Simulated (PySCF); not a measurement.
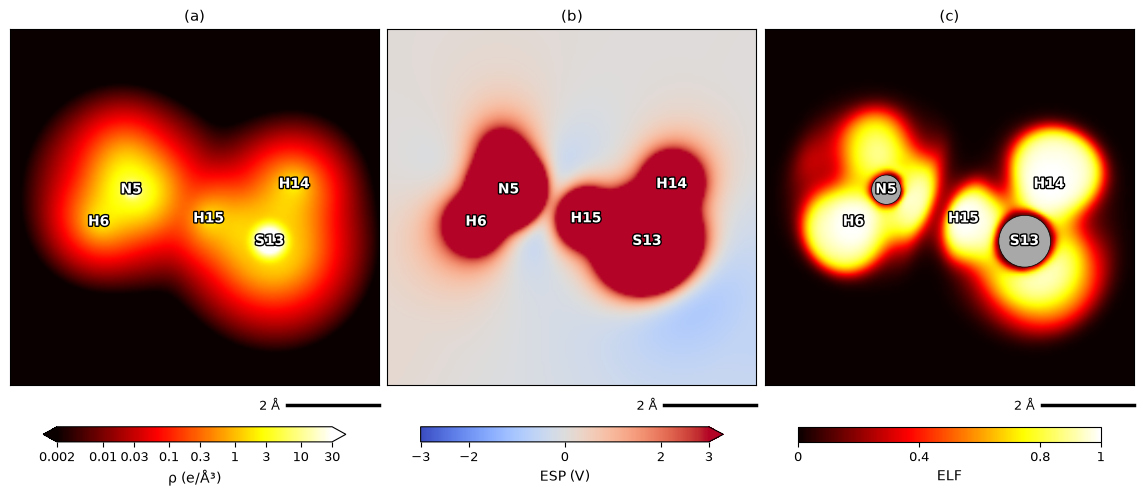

NH₃···NH₃···NH₃···H₂S (SMILES N.N.N.S). (a) total electron density; (b) molecular electrostatic potential; (c) electron localisation function on the plane of atoms H14, S13 and H15. Grey discs cover the atomic cores in the ELF map.

Geometry: PBE0-D3(BJ)/def2-SVPD.

These are results of wB97M-D3(BJ)/def2-SVPD, SCF density, gas phase (PySCF), not measurements.

Input

```
{"job": {"kind": "inter", "xc": "wB97M-D3(BJ)", "basis": "def2-SVPD", "pairs": false}, "charge": 0, "multiplicity": 1, "parts": [{"atoms": "0-3", "charge": 0, "multiplicity": 1}, {"atoms": "4-7", "charge": 0, "multiplicity": 1}, {"atoms": "8-11", "charge": 0, "multiplicity": 1}, {"atoms": "12-14", "charge": 0, "multiplicity": 1}]}
N     -0.592003    -0.109215     0.754444
H     -0.701494    -0.695919    -0.077133
H     -1.228308    -0.473670     1.458492
H      0.349330    -0.267936     1.104000
N     -0.475785     1.251371    -3.298574
H      0.479587     1.440587    -3.587928
H     -0.679664     1.820902    -2.462000
H     -1.084294     1.557060    -4.052345
N     -1.088239     2.600856    -0.647486
H     -0.486323     3.333051    -0.281354
H     -0.940445     1.760974    -0.071110
H     -2.044996     2.908210    -0.496305
S     -0.969048    -1.781558    -2.375807
H     -2.311171    -1.653648    -2.414038
H     -0.751816    -0.466399    -2.827278
```

Command:

```sh
OMP_NUM_THREADS=1 python cluster_run.py task.json out
```

Read the bonding off the picture.

- Atoms in the plane: N, H and S.
- N5···H15 (1.80 Å): the density falls to about 0.31 e/Å³ on the way; the ELF dips to about 0.25 between them.
- N–H (1.02 Å): the density is about 2.8 e/Å³ at the midpoint; the ELF climbs to about 1 towards the hydrogen, as it does in any bond to H (a covalent bond by its length).
- S–H (1.35 Å): ρ is about 1.4 e/Å³ halfway; the ELF climbs to about 1 towards the hydrogen.
- The ELF also peaks beside S13, away from the bonds: lone-pair regions.
- Outside the dense part of the complex the potential is most negative (−0.9 V) near S13.

Run time: the PySCF run behind this (15 atoms in its input) took 76 s (wall time) on one thread of Arm Neoverse V1, with a peak memory of 0.61 GiB. The host was shared with other jobs, which can slow a run.
